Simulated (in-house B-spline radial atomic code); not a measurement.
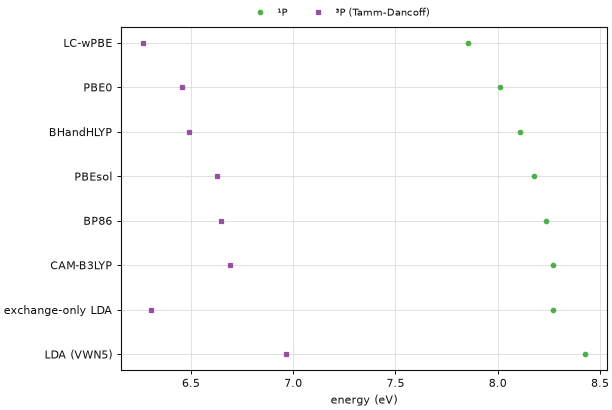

System: Rf²⁺ in [Rn] 5f14 7s2. All runs are linear response, scalar-relativistic (spin-free X2C), without spin-orbit coupling, computed with an in-house B-spline radial code. The plot shows the lowest ¹P (full response) and ³P (Tamm-Dancoff) excitations, 7s→7p, by BHandHLYP, BP86, CAM-B3LYP, LC-wPBE, LDA (VWN5), PBE0, PBEsol and exchange-only LDA.

Q: How do the methods compare?

A: The ¹P energy runs from 7.85 eV (LC-wPBE) to 8.43 eV (LDA (VWN5)), the ³P energy from 6.27 eV (LC-wPBE) to 6.96 eV (LDA (VWN5)). The gap between the two (full singlet less Tamm-Dancoff triplet) is smallest for LDA (VWN5) (1.46 eV) and largest for exchange-only LDA (1.97 eV).

Run times: 8 timed runs behind this took 1.6 to 4 s of wall time each (median 2.4 s), on one thread of Intel Xeon Platinum 8559C (Emerald Rapids). The hosts were shared with other jobs.
